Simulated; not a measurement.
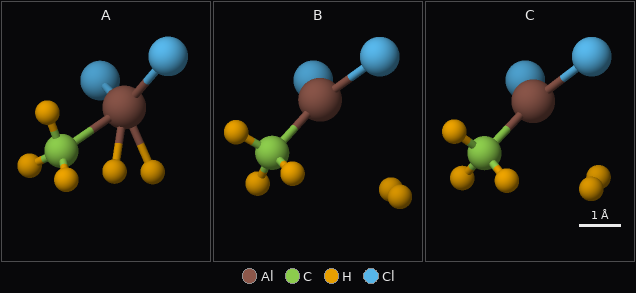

3 geometries from a converged minimum-energy path of CH5AlCl2, made up at the start of CH$_{3}$AlCl$_{2}$ and H2, shuffled. A ball-and-stick model, seen at a tilt.

Computed with RHF/def2-SVP. Settings: 5 movable images; climbing image; force threshold 0.05 eV/Å; iteration limit 60; starting path through a guess of the saddle point.

Question: Which frame is the top of the path?

Answer: A. In order along the path, whose images run from 0 to 6: B (image 0, 0.0 kJ/mol), C (image 1, +2.4 kJ/mol), A (image 3, +182.8 kJ/mol). Breaking: Al–C (1.94 → 3.58 Å), H–H (0.75 → 3.33 Å). Forming: Al–H (3.07 → 1.55 Å), C–H (3.59 → 1.09 Å).

Limits of the set-up: the start holds two separate molecules, 3.1 Å apart at their closest, whose relative position is a soft coordinate and is computed without a dispersion correction; Hartree-Fock leaves out electron correlation.

The run took 2.1 min on 1 thread of Arm Neoverse V2 (shared host), peak memory 0.18 GiB.
